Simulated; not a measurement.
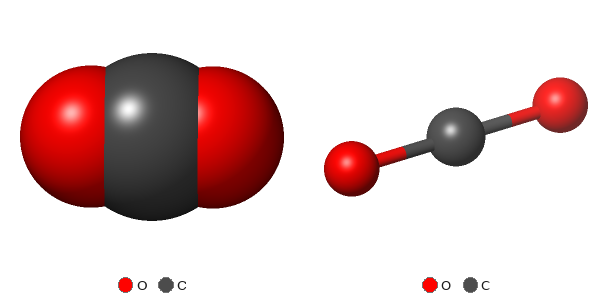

The same structure drawn twice, from different directions.

The geometry was computed by an optimisation with PBE0-D4/def2-TZVP.

Identify the structure.

It has 3 atoms: 1 carbon and 2 oxygen (CO₂). This geometry has D∞h symmetry. All atoms lie on one line. Coordination: 1 C linear.

The parts below concern this one geometry. Atoms keep their numbers from picture to picture.

Shape

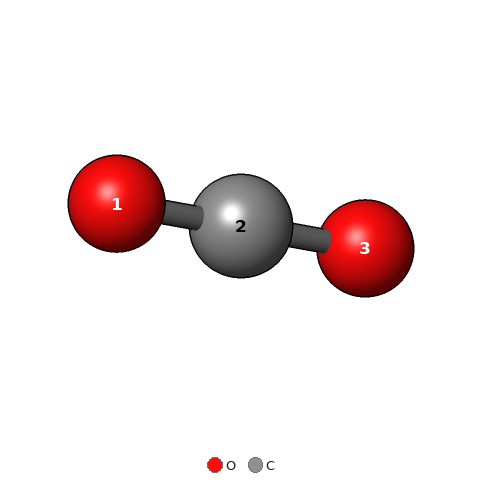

The atoms are numbered.

Which atoms are bonded, and how long are the bonds?

```tsv
bond	length (Å)
O1–C2	1.157
C2–O3	1.157
```

Electronic properties

Properties computed with RKS PBE0-D4/def2-TZVPP.

What does the calculation give?

- HOMO energy (Kohn–Sham orbital): −10.69 eV
- LUMO energy (Kohn–Sham orbital): 0.81 eV
- HOMO–LUMO gap: 11.50 eV

Vibrations

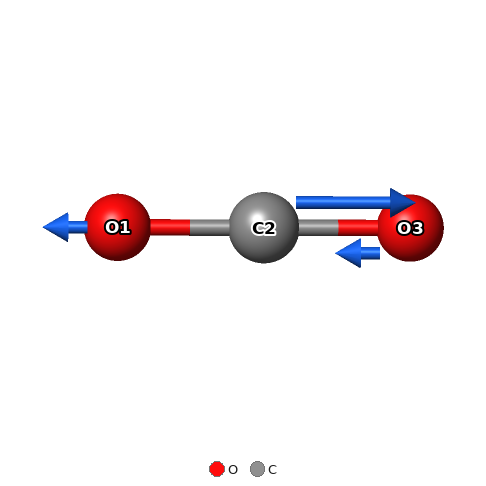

The arrows show one normal mode. Harmonic vibrations computed with RKS PBE0-D4/def2-TZVP at a stationary point of the same level.

Describe the motion.

Answer. Mostly out-of-phase stretching of 2 C–O bonds.

Estimate its harmonic wavenumber.

Answer. 2454 cm⁻¹; it is mode 4 of 4 counted from the lowest.

Charges

The questions are on Mulliken charges. Method: RKS PBE0-D4/def2-TZVP.

List the Mulliken charges.

```csv
atom,value (e)
O1,−0.20
C2,0.39
O3,−0.20
```

Mulliken values depend strongly on the basis set and can even reverse the polarity of a bond.

Wall times with 3 atoms in the input: PBE0-D4/def2-TZVPP, 0.35 s; PBE0-D4/def2-TZVP relaxation, 1.9 s; PBE0-D4/def2-TZVP vibrational analysis, 5.5 s. They ran on 4 threads of Arm Neoverse V1. Launch command: `dft run in.yaml --threads 4 --pin off --events-out ev --progress --plain --max-ram 9574MiB`. This isn't a like-for-like benchmark. The hosts were shared with other jobs. The program was a development build.
